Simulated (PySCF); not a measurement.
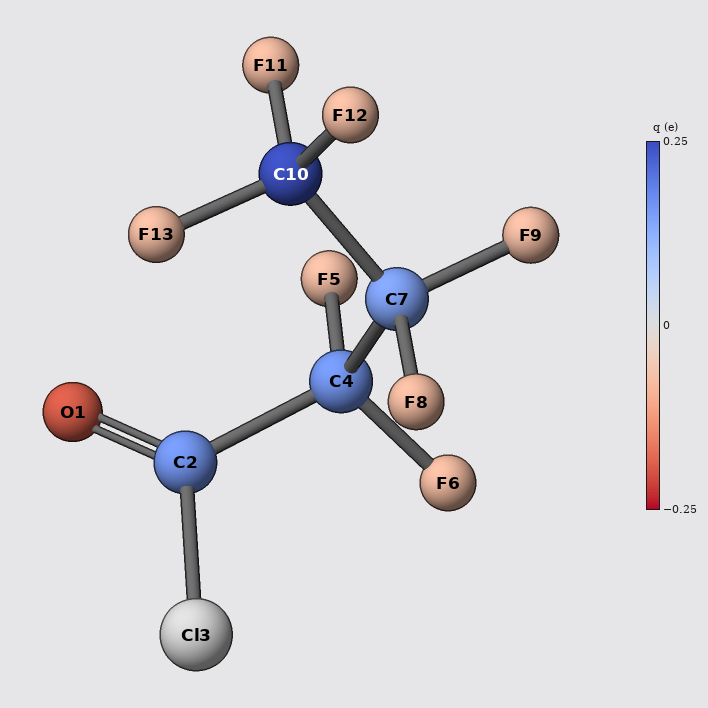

Atoms are coloured by their Hirshfeld charges. The computed structure is the end point of a PBE0-D3(BJ)/def2-SVP optimisation. No frequency run is at hand to confirm it as a minimum. Properties computed with PBE0/pcSseg-1 in acetonitrile (IEF-PCM) (PySCF 2.14.0).

> Which atom carries the highest charge (most positive or least negative)?

C10 (0.24 e).

> And the lowest?

O1 (−0.19 e).

Give the Hirshfeld charges atom by atom.

```
atom  value (e)
  O1      −0.19
  C2       0.16
 Cl3       0.00
  C4       0.16
  F5      −0.07
  F6      −0.07
  C7       0.14
  F8      −0.07
  F9      −0.07
 C10       0.24
 F11      −0.07
 F12      −0.07
 F13      −0.07
```

Time and hardware: the PBE0/pcSseg-1 NMR shielding run behind this (13 atoms in its input) took 45 s (wall time) on one thread of Arm Neoverse V2, with a peak memory of 1.3 GiB. The host was shared with other jobs, which can slow a run.
